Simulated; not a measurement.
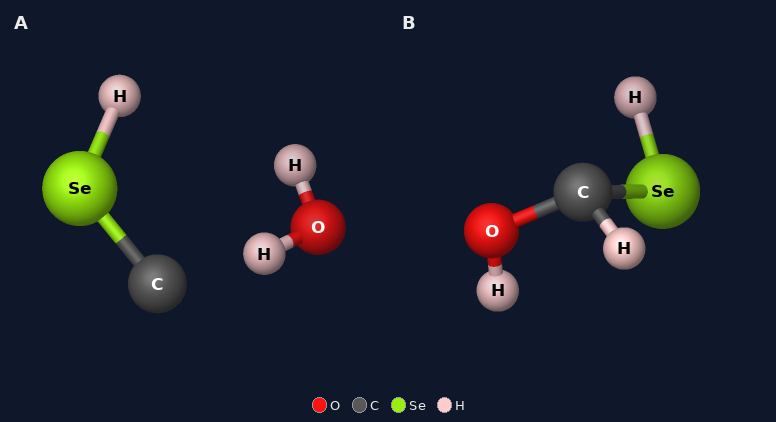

2 stationary structures of one formula. State: charge −1, singlet. Geometries: PBE0-D4/def2-TZVPD. Electronic energies: PBE0-D4/def2-TZVPD, without zero-point energy. No frequency run is at hand to confirm each as a minimum.

Question: Which is lowest in energy, and by how much?

Answer: B is lowest (C1); A lies 1.682 eV above it (Cs).

Of two timed runs behind this (inputs of 6 atoms), the shorter took 37 s of wall time and the longer 51 s, on 2 threads of Arm Neoverse V1. The hosts were shared with other jobs. The program was a development build.
